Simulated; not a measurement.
**ClGeH$_{5}$N$_{2}$O (SMILES [NH2][Ge]([NH2])([OH])[Cl]): density, localisation and related maps**

```csv
atom,x (Å),y (Å),z (Å)
N,-1.5386,-0.2234,-0.6170
Ge,0.1917,-0.0138,-0.0938
N,0.5831,-1.3281,1.0821
O,1.4719,-0.1481,-1.3220
Cl,0.2806,2.0586,0.6326
H,-1.9611,0.5985,-1.0427
H,-1.7104,-1.0438,-1.1959
H,-0.0367,-1.4024,1.8850
H,1.5563,-1.3858,1.3720
H,1.6732,0.7055,-1.7285
```

Level of theory: RKS B3LYP/def2-SVP.

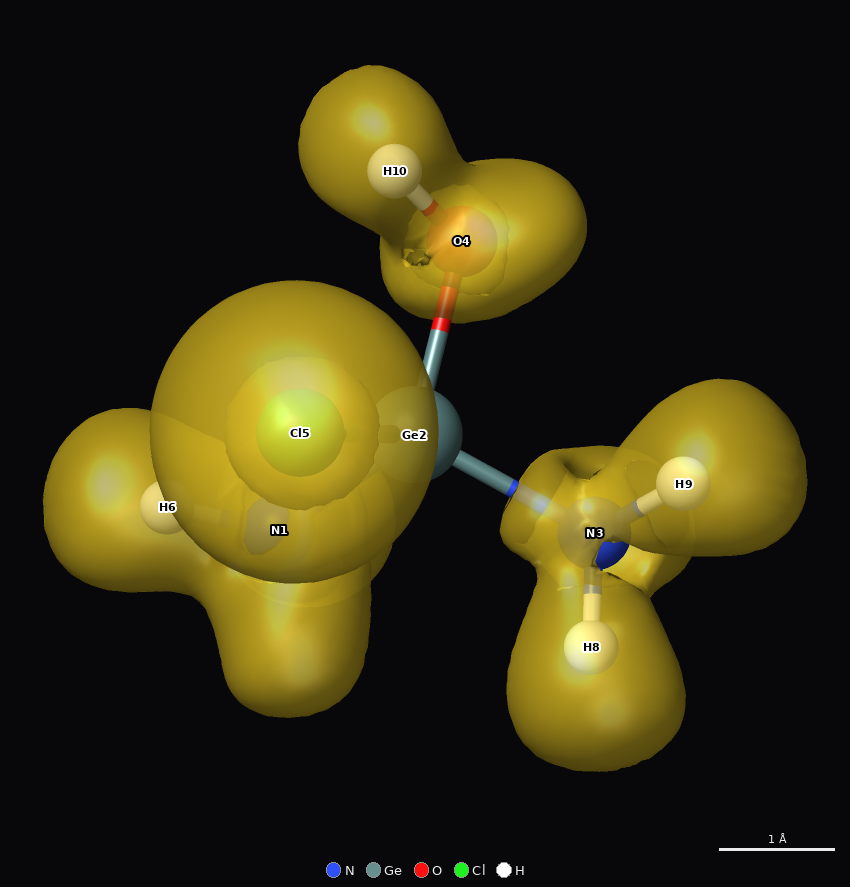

Figure 1. Isosurface of the ELF at 0.75 (yellow), seen at a tilt. Core shells and regions of very low density are left out.

Where are the electrons localised?

The surface consists of one region wrapped around Cl (its valence shell), two joined regions spread over several atoms (H, N), in which their bonds and any lone pairs are merged and one joined region spread over several atoms (H, O), in which their bonds and any lone pairs are merged. Along the contacts the grid gives the following. Ge–O (1.78 Å): the ELF peaks at about 0.85 in the valence shell of O, 0.6 Å from its nucleus, and is about 0.35 at the midpoint. Ge–N (1.81 Å): the ELF peaks at about 0.90 in the valence shell of N, 0.7 Å from its nucleus, and is about 0.50 at the midpoint.

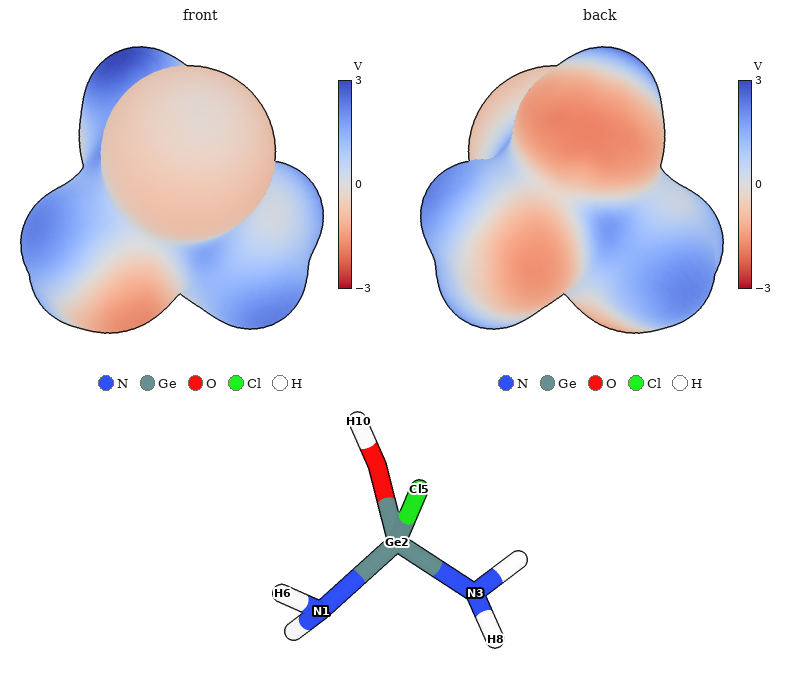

Figure 2. The electrostatic potential painted on the density surface at 0.004 e/bohr³, seen from the front and from behind; the colour scale runs from red (negative) to blue (positive). The bare structure is drawn below in the same view.

Describe the electrostatic potential map.

The most negative region (about −1.8 V) lies over O4, the most positive (about +2.9 V) over H10. O4 is a likely acceptor of a hydrogen bond.

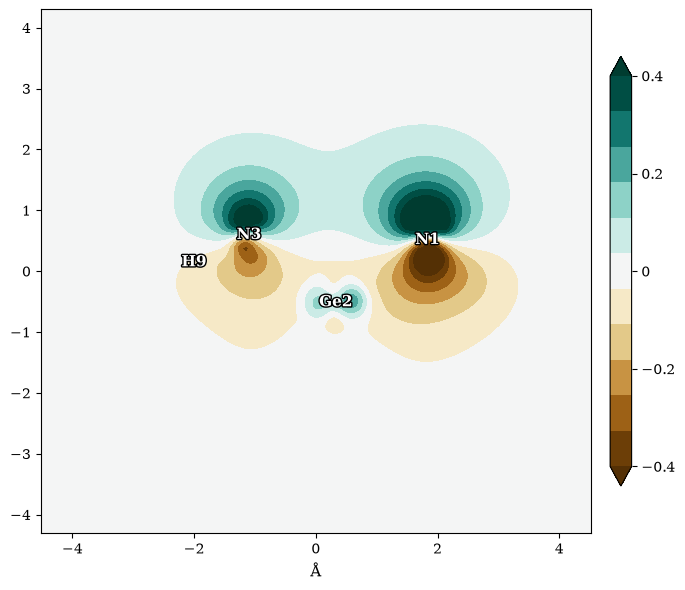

Figure 3. The HOMO on the plane of atoms N1, Ge2 and N3 (values in Å⁻³ᐟ²; the overall sign is arbitrary).

Describe this orbital and give its energy.

Its weight (Hirshfeld) is mainly on N1 (about 45 %), N3 (about 25 %) and Ge2 (about 10 %); largely a combination of lone pairs on N1 and N3. Its energy is −7.29 eV.

Cost: the B3LYP/def2-SVP relaxation behind this (10 atoms in its input) took 76 s (wall time) on 2 threads of Arm Neoverse V1, with a peak memory of 0.3 GiB. The command was `dft run input.yaml --threads 2 --pin off --max-ram 3072MiB --backend cpu --events-out ev --progress --plain --runs-dir out`. The host was shared, so the time is rough. The program was a development build.
